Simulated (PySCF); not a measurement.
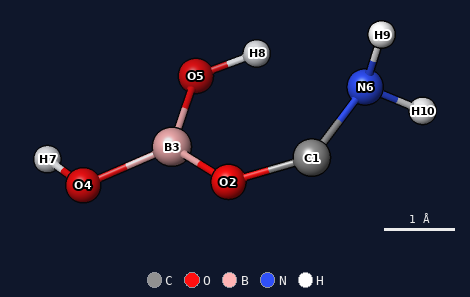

Figure 1. The structure as given in the input (ball-and-stick view, seen at a tilt; atoms are numbered from 1 in the order of the input).

# Geometry relaxation of CH₄BNO₃

System: CH₄BNO₃, multiplicity 3, SMILES N[C]OB(O)O.
Method: PBE0-D3(BJ)/def2-SVP geometry optimisation, gas phase (PySCF 2.14.0).

### The input
```
{"job": {"xc": "PBE0", "basis": "def2-SVP", "d3": "d3bj", "grid": 2, "kind": "geom", "shake": 0.01}, "charge": 0, "multiplicity": 3}
C     -1.165492    -0.969942    -0.287373
O     -0.052347    -1.171848     0.340025
B      0.968401    -0.307114     0.576052
O      2.081505    -0.806125     1.263140
O      0.977223     0.993446     0.160876
N     -1.588469     0.264709    -0.867977
H      2.751257    -0.166952     1.409581
H      0.191997     1.245099    -0.306388
H     -1.706169     0.225313    -1.856645
H     -2.416353     0.667831    -0.429817
```

The first line tells a small driver script what to run in PySCF; the rest is the geometry in Å.

Machine: 1 CPU thread, shared host.

Run as:
```bash
OMP_NUM_THREADS=1 python <driver script> task.json out
```

### What the program printed
```
step   0  E = -345.17887950  max force = 0.047108
step   1  E = -345.18443394  max force = 0.022818
step   2  E = -345.18471458  max force = 0.009838
step   3  E = -345.18549522  max force = 0.003512
step   4  E = -345.18517976  max force = 0.002797
step   5  E = -345.18563742  max force = 0.000824
step   6  E = -345.18563132  max force = 0.001779
step   7  E = -345.18570018  max force = 0.001094
step   8  E = -345.18570727  max force = 0.000429
optimisation converged
```

### Trajectory as extended XYZ (Å, eV, eV/Å), 9 frames, from step=0 to step=8
```
10
Properties=species:S:1:pos:R:3:forces:R:3 step=0 energy=-9392.79574
C    -1.1655   -0.9699   -0.2874   -1.9044   1.3243  -1.3481
O    -0.0524   -1.1719    0.3400    0.7996  -0.7327   0.6790
B     0.9684   -0.3071    0.5760    2.2965   0.6841   0.7405
O     2.0815   -0.8061    1.2631   -2.4224  -0.7957  -0.8797
O     0.9772    0.9935    0.1609    0.9545  -0.5535   0.6978
N    -1.5885    0.2647   -0.8680    0.7634  -1.0121   1.6891
H     2.7513   -0.1669    1.4096    0.8303   1.0776   0.0824
H     0.1920    1.2451   -0.3064   -1.0929   0.1015  -0.5589
H    -1.7062    0.2253   -1.8566   -0.1859  -0.0576  -1.0756
H    -2.4163    0.6678   -0.4298   -0.0388  -0.0359  -0.0265
10
Properties=species:S:1:pos:R:3:forces:R:3 step=1 energy=-9392.94688
C    -1.1703   -0.9446   -0.3237    0.5076  -0.4011   0.4044
O    -0.0822   -1.1966    0.4121   -0.3311   0.0740  -0.2532
B     0.9636   -0.2932    0.6406   -1.1734   0.0795  -0.5893
O     1.9029   -0.7271    1.4734    1.0754  -0.2355   0.7319
O     0.9621    0.9317    0.0755    0.2557   0.2728  -0.0173
N    -1.4517    0.2570   -0.9372   -0.3392   0.2903  -0.2866
H     2.5840   -0.0608    1.6198   -0.0746  -0.0905  -0.0258
H     0.1417    1.0468   -0.4432    0.0175   0.0060   0.0076
H    -1.5376    0.2124   -1.9560    0.0225  -0.0091   0.0504
H    -2.2709    0.7445   -0.5638    0.0395   0.0136  -0.0221
10
Properties=species:S:1:pos:R:3:forces:R:3 step=2 energy=-9392.95452
C    -1.1852   -0.9276   -0.3105    0.0047  -0.0334   0.0631
O    -0.0960   -1.1421    0.4279    0.0798   0.4512  -0.0920
B     0.9668   -0.2611    0.6775   -0.1794  -0.5059  -0.0984
O     1.9447   -0.7704    1.4678   -0.0256   0.0740  -0.0061
O     1.0317    0.9836    0.1485   -0.3654   0.0983  -0.0823
N    -1.5235    0.2285   -1.0017    0.2246   0.0106   0.1665
H     2.6565   -0.1382    1.6057   -0.0367   0.0193  -0.0256
H     0.2147    1.1648   -0.3559    0.1805  -0.0570   0.0025
H    -1.6195    0.1130   -2.0129    0.0804   0.0008   0.0554
H    -2.3485    0.7197   -0.6488    0.0371  -0.0579   0.0170
10
Properties=species:S:1:pos:R:3:forces:R:3 step=3 energy=-9392.97576
C    -1.1858   -0.9368   -0.3105   -0.0097  -0.0178   0.0336
O    -0.1062   -1.1669    0.4298    0.1366   0.1482   0.0757
B     0.9481   -0.2828    0.6740    0.0421  -0.1474  -0.1097
O     1.9465   -0.7526    1.4666   -0.1806  -0.0395  -0.0504
O     0.9857    0.9571    0.1281   -0.0915   0.0569   0.0717
N    -1.4848    0.2412   -0.9790    0.0454   0.0343   0.0552
H     2.6406   -0.0980    1.5858   -0.0352   0.0361  -0.0338
H     0.1660    1.1144   -0.3769    0.0535  -0.0367  -0.0571
H    -1.5650    0.1516   -1.9934    0.0446   0.0003   0.0099
H    -2.3032    0.7428   -0.6270   -0.0052  -0.0344   0.0050
10
Properties=species:S:1:pos:R:3:forces:R:3 step=4 energy=-9392.96717
C    -1.1651   -0.9535   -0.3296   -0.0177   0.0017  -0.0657
O    -0.0887   -1.1793    0.4116   -0.0428   0.0101   0.0124
B     0.9486   -0.2833    0.6478   -0.0327  -0.0765   0.0244
O     1.9038   -0.7412    1.4920    0.0769   0.0840   0.0110
O     0.9955    0.9482    0.0825    0.0921  -0.0760  -0.0220
N    -1.4892    0.2562   -0.9238   -0.0313  -0.0026  -0.0883
H     2.5890   -0.0794    1.6209    0.0441   0.0163   0.0106
H     0.2124    1.0741   -0.4846   -0.0734   0.0419   0.1438
H    -1.5174    0.2398   -1.9444   -0.0594  -0.0424  -0.0328
H    -2.3471    0.6886   -0.5749    0.0442   0.0435   0.0065
10
Properties=species:S:1:pos:R:3:forces:R:3 step=5 energy=-9392.97963
C    -1.1769   -0.9437   -0.3175   -0.0065  -0.0152  -0.0074
O    -0.0986   -1.1744    0.4219    0.0059   0.0140   0.0142
B     0.9495   -0.2890    0.6574   -0.0424  -0.0113   0.0111
O     1.9256   -0.7464    1.4778    0.0263  -0.0192   0.0096
O     0.9873    0.9499    0.1101    0.0339   0.0032  -0.0202
N    -1.4843    0.2517   -0.9498    0.0197  -0.0026  -0.0402
H     2.6095   -0.0810    1.5981    0.0072   0.0063  -0.0032
H     0.1873    1.0881   -0.4297   -0.0416   0.0234   0.0314
H    -1.5336    0.1959   -1.9685   -0.0160  -0.0103  -0.0045
H    -2.3240    0.7191   -0.6023    0.0134   0.0116   0.0090
10
Properties=species:S:1:pos:R:3:forces:R:3 step=6 energy=-9392.97946
C    -1.1868   -0.9401   -0.2964    0.0032   0.0123   0.0158
O    -0.1075   -1.1696    0.4412   -0.0574  -0.0253  -0.0347
B     0.9406   -0.2828    0.6627   -0.0296  -0.0073  -0.0019
O     1.9327   -0.7587    1.4520    0.0915   0.0506   0.0176
O     0.9643    0.9644    0.1318    0.0417  -0.0176   0.0723
N    -1.4630    0.2417   -0.9670   -0.0639   0.0242  -0.0245
H     2.6207   -0.0963    1.5656    0.0200  -0.0011   0.0140
H     0.1489    1.1124   -0.3827    0.0116  -0.0386  -0.0423
H    -1.5247    0.1522   -1.9827    0.0067   0.0147  -0.0034
H    -2.2836    0.7470   -0.6271   -0.0239  -0.0118  -0.0130
10
Properties=species:S:1:pos:R:3:forces:R:3 step=7 energy=-9392.98134
C    -1.1873   -0.9367   -0.3029   -0.0096   0.0098   0.0005
O    -0.1101   -1.1670    0.4388    0.0204   0.0143   0.0204
B     0.9428   -0.2863    0.6708    0.0464  -0.0143  -0.0249
O     1.9410   -0.7558    1.4604   -0.0563  -0.0048  -0.0159
O     0.9744    0.9587    0.1356   -0.0282   0.0099   0.0119
N    -1.4763    0.2462   -0.9684    0.0145  -0.0090   0.0204
H     2.6287   -0.0923    1.5703   -0.0077   0.0028  -0.0039
H     0.1649    1.1038   -0.3895    0.0137  -0.0027  -0.0059
H    -1.5284    0.1635   -1.9853    0.0055   0.0006  -0.0005
H    -2.3079    0.7360   -0.6322    0.0014  -0.0067  -0.0021
10
Properties=species:S:1:pos:R:3:forces:R:3 step=8 energy=-9392.98153
C    -1.1862   -0.9373   -0.3029   -0.0021  -0.0053   0.0026
O    -0.1077   -1.1680    0.4365    0.0023  -0.0033  -0.0074
B     0.9452   -0.2872    0.6649   -0.0200   0.0085   0.0220
O     1.9364   -0.7551    1.4618    0.0145  -0.0082  -0.0011
O     0.9748    0.9590    0.1330    0.0041   0.0020  -0.0104
N    -1.4757    0.2468   -0.9649    0.0030   0.0019  -0.0016
H     2.6225   -0.0907    1.5756    0.0014  -0.0005   0.0006
H     0.1680    1.1020   -0.3962   -0.0045   0.0037  -0.0012
H    -1.5268    0.1669   -1.9820    0.0001  -0.0003  -0.0029
H    -2.3087    0.7338   -0.6282    0.0013   0.0016  -0.0006
```

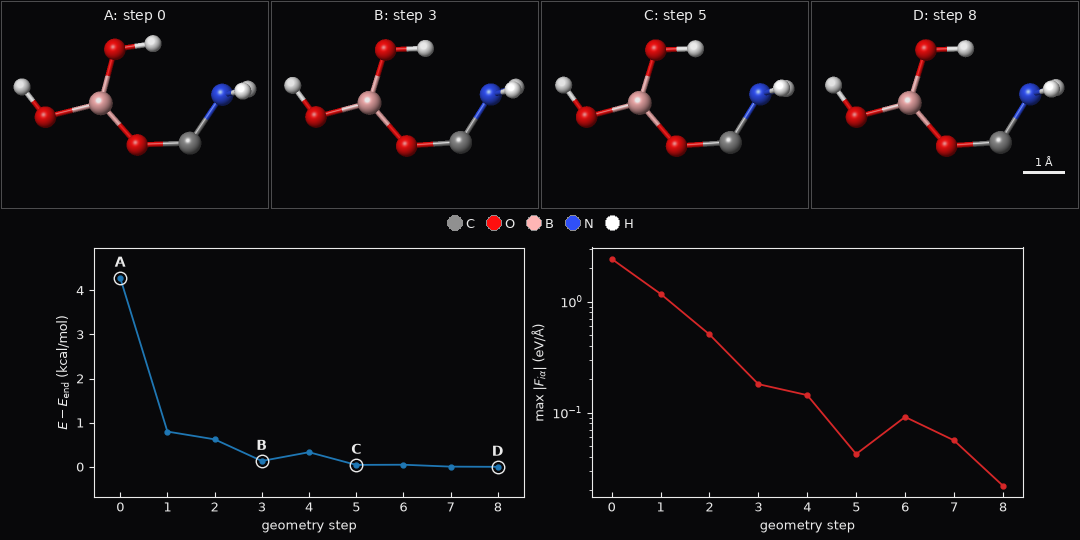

Figure 2. Frames of the relaxation (ball-and-stick view, seen on its broad side) above the curves, on which the letters mark them (steps are counted from 0).

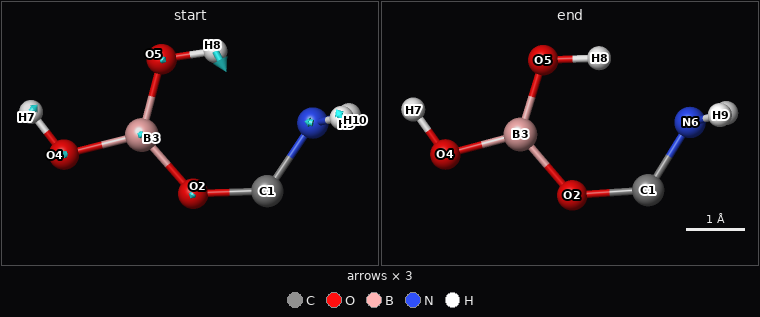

Figure 3. Before (left) and after (right) the relaxation, at one scale (ball-and-stick view, seen on its broad side). The teal arrows give the displacements, magnified 3 times. H8 moves most after the best rigid fit: 0.14 Å. By element the largest moves are H 0.14 Å, N 0.05 Å, O 0.03 Å, B 0.03 Å, C 0.02 Å. Among the contacts that change: B3–O4 1.400 → 1.355 Å, C1–N6 1.428 → 1.387 Å, C1–O2 1.294 → 1.328 Å, O2–B3 1.358 → 1.392 Å. Among the angles that change: B3–O5–H8 113.4° → 109.2°, O4–B3–O5 118.9° → 122.2°, B3–O4–H7 113.7° → 110.7°. Over 8 geometry steps the energy falls by 4.28 kcal/mol. The largest force component goes from 2.4 to 0.022 eV/Å. (Atoms are counted from 1 in the order of the input.)

### Results in brief

```csv
quantity,value
outcome,converged
total energy,−345.185707 hartree
⟨S²⟩,2.004
dipole moment,3.60 D
point group,Cs
wall time,63 s
peak memory,0.55 GiB
```

Hardware used: one thread of Arm Neoverse V2. The machine was shared with other jobs.
